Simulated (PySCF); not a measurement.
# CH4AlClS (SMILES C[S][AlH][Cl]) at CAM-B3LYP/6-31G(d) (spherical functions)

What is the vertical ionisation energy of CH4AlClS at CAM-B3LYP/6-31G* (spherical functions)? 

Program for the calculation: PySCF 2.14.0.

## (1) The system as given

CH4AlClS: 8 atoms, total charge 0, spin state singlet. SMILES: `C[S][AlH][Cl]`. The shape is that of a PBE0-D4/def2-TZVP optimisation. This is one conformer, not always the lowest.

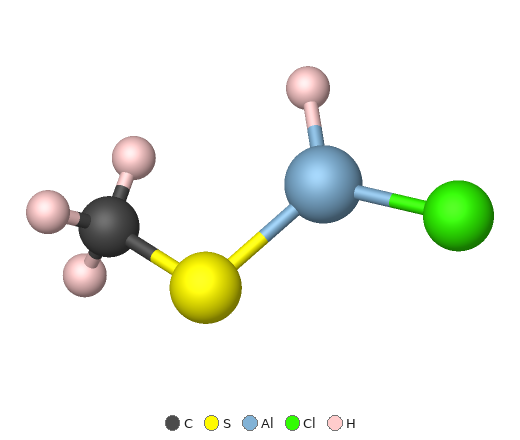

The structure, seen from a chosen angle (carbon dark grey, sulfur yellow, aluminium light blue, chlorine green, hydrogen pink).

## (2) The energy at CAM-B3LYP/6-31G(d) (spherical functions)

calc.py reads:

```python
# C[S][AlH][Cl]
from pyscf import gto, dft

mol = gto.M(
    atom='''
C     -1.897096     1.558646    -1.072042
S     -1.545985    -1.815838    -0.463172
Al     2.181878    -1.863270     1.189583
Cl     3.668714    -5.347736     2.316426
H     -0.233759     2.626341    -0.488872
H     -2.198507     1.835113    -3.088757
H     -3.534922     2.247829    -0.034393
H      3.733343     0.650822     1.535780
''',
    unit='bohr',
    basis='6-31g*',
    verbose=3,
    max_memory=1860,
)

ks = dft.RKS(mol, xc='cam-b3lyp')
ks.grids.level = 4
ks.conv_tol = 1e-10
ks.kernel()
if not ks.converged:
    ks = ks.newton().run(ks.mo_coeff, ks.mo_occ)

energy = ks.e_tot
print(f'total energy: {energy:.8f} hartree')
```

The run is started by

```bash
$ OMP_NUM_THREADS=1 python calc.py
```

Output:

```text
converged SCF energy = -1141.37649028514
total energy: -1141.37649029 hartree
```

Wall time 26 s (1 thread of Arm Neoverse V1, shared host); peak memory 0.39 GiB.

## (3) The doublet cation at the same level

input.py reads:

```python
from pyscf import gto, dft

mol = gto.Mole()
mol.atom = '''
C     -1.003900     0.824800    -0.567300
S     -0.818100    -0.960900    -0.245100
Al     1.154600    -0.986000     0.629500
Cl     1.941400    -2.829900     1.225800
H     -0.123700     1.389800    -0.258700
H     -1.163400     0.971100    -1.634500
H     -1.870600     1.189500    -0.018200
H      1.975600     0.344400     0.812700
'''
mol.basis = '6-31g*'
mol.verbose = 3
mol.spin = 1
mol.max_memory = 1860
mol.charge = 1
mol.build()

ks = dft.UKS(mol)
ks.xc = 'cam-b3lyp'
ks.conv_tol = 1e-10
ks.grids.level = 4
ks.kernel()
if not ks.converged:
    ks = ks.newton().run(ks.mo_coeff, ks.mo_occ)

energy = ks.e_tot
print('Final energy', energy)
```

The run is started by

```bash
$ OMP_NUM_THREADS=1 python input.py
```

Output:

```text
converged SCF energy = -1141.02438360213  <S^2> = 0.75362568  2S+1 = 2.0036224
Final energy -1141.0243836021282
```

Run time: 43 s. Hardware: 1 thread of Arm Neoverse V1, shared host; peak memory 0.4 GiB.

## (4) Summary of results

Level: CAM-B3LYP/6-31G* (spherical functions).

| quantity | value |
| --- | --- |
| singlet CH4AlClS: total energy | -1141.37649 Eh |
| singlet CH4AlClS: dipole moment | 2.88 D |
| singlet CH4AlClS: HOMO energy | -8.63 eV |
| singlet CH4AlClS: LUMO energy | -0.15 eV |
| singlet CH4AlClS: HOMO–LUMO gap | 8.48 eV |
| doublet cation: total energy | -1141.02438 Eh |
| doublet cation: HOMO energy (highest over α and β) | -14.89 eV |
| doublet cation: LUMO energy (lowest over α and β) | -10.55 eV |
| doublet cation: ⟨S²⟩ | 0.754 |
| vertical ionisation energy (to the doublet cation) | 9.581 eV |

The vertical ionisation energy comes to 9.58 eV (221 kcal/mol). −ε(HOMO) before ionisation, 8.63 eV, is 0.95 eV below this ionisation energy.
